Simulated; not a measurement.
# Layer-resolved density of states of graphene under Cl-CC-Cl chair

The density of states of graphene under Cl-CC-Cl chair, projected onto the atoms of each layer (PBE-D3(BJ), 114 × 114 k-points in the plane). Symbols along the top name the layers, the dashed line is the Fermi level. The brightest or darkest 1 % of values share one colour.

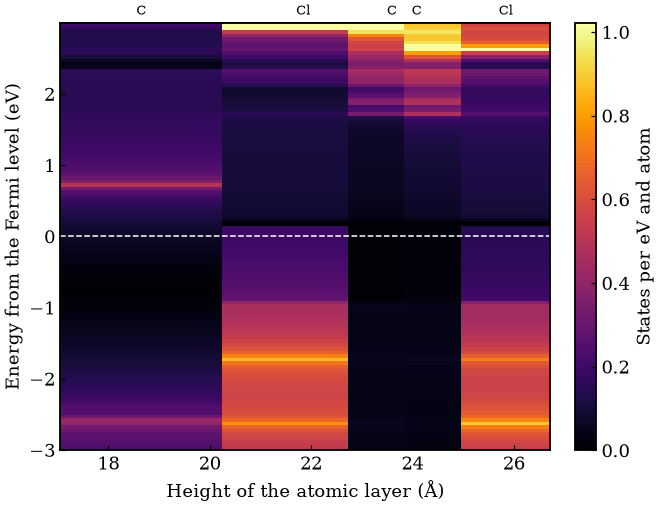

Within 1 eV of the Fermi level the Cl layer at 21.8 Å has the most states, 0.18 per eV and atom, and the C layer at 23.6 Å the fewest, 0.03. Both sheets share one cell in the plane, so at least one of them is strained.

Values given without a source come from calculations.

Run time: 5 min on 4 threads of Arm Neoverse V1, shared host (SCF, bands and DOS, PBE-D3(BJ), C2Cl, 6 atoms, k-mesh 114×114×1, cutoff 420 eV).
